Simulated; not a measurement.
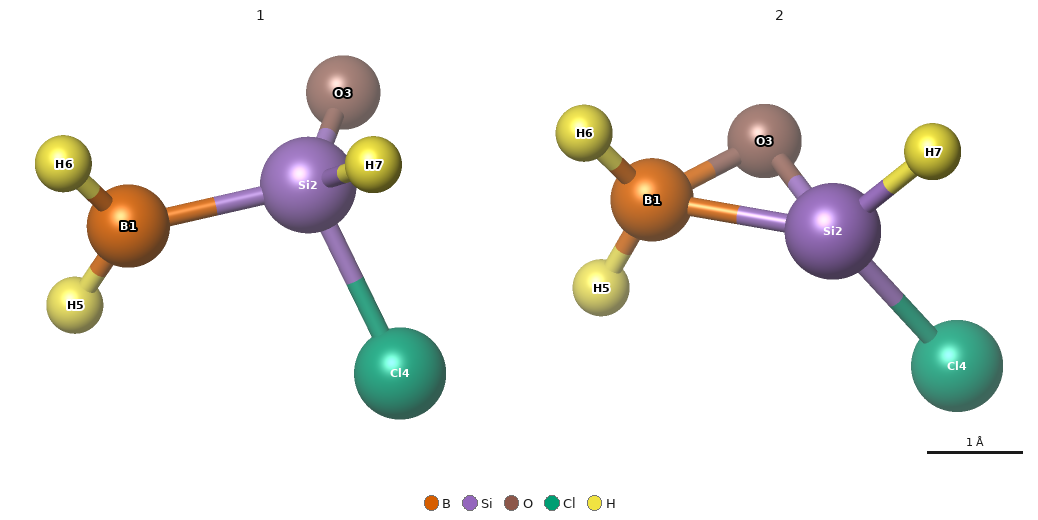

Two geometries of BSiH₃OCl (charge −1), drawn at one scale. One is the start of a relaxation, the other its converged end. The picture is a ball-and-stick view, seen at a tilt.

Theory: RKS PBE0-D4/def2-TZVPD. Settings: force threshold 0.005 eV/Å; at most 200 steps.

Question: Which one is relaxed?

Answer: Structure 2 is the relaxed one. The largest move after the best rigid fit is that of O3, 1.24 Å. Largest moves by element: O 1.24 Å, Si 0.70 Å, H 0.46 Å, Cl 0.43 Å, B 0.37 Å. Among the contacts that change: B1–O3 2.975 → 1.473 Å, Si2–O3 1.535 → 1.672 Å, Si2–Cl4 2.231 → 2.156 Å, B1–Si2 1.952 → 2.008 Å. New bonds form: B1–O3 (2.98 → 1.47 Å). Among the angles between lasting bonds that change: B1–Si2–O3 116.6° → 46.1°, B1–Si2–H7 112.8° → 133.8°, B1–Si2–Cl4 103.8° → 124.1°. Over 20 geometry steps the energy falls by 21.7 kcal/mol. Largest force component: 1.8 eV/Å at the start, 0.0046 eV/Å at the end. Cost: 92 s on 2 threads of Intel Xeon Platinum 8223CL @ 3.00GHz, on a shared host.
